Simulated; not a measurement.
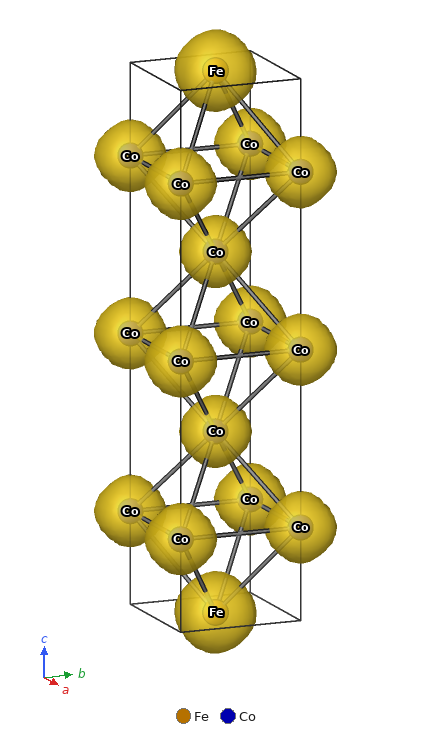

*FeCo5. Isosurfaces of the spin density at +0.3 (yellow) and −0.3 e/Å³ (cyan), seen slightly off an axis. Sticks mark near contacts.*

Space group P4/mmm; a structure generated by program, which may or may not match a known phase; changed on purpose from its base cell (volume × 0.94, shape and atoms relaxed); computed pressure about 14 GPa in this cell; spin-polarised.

Level of theory: DFT PBE, scalar-relativistic, plane waves, PAW.

Q: Which atoms carry the moments, and with what signs?

A: The largest spin moments sit on Fe: +2.4 μB; Co: +1.7 μB (×5) in one cell of 6 atoms: parallel moments (a ferromagnetic arrangement) in this solution. The cell of the calculation (6 atoms) carries 10.4 μB of net spin moment. Only one sign reaches the isovalue.

Timing: the PBE fixed-volume relaxation behind this (6 atoms in its input) took 90 s on 4 threads of Intel Xeon Platinum 8488C (Sapphire Rapids), with a peak memory of 1.3 GiB. The host was shared, so the time is rough. The program was a development build.
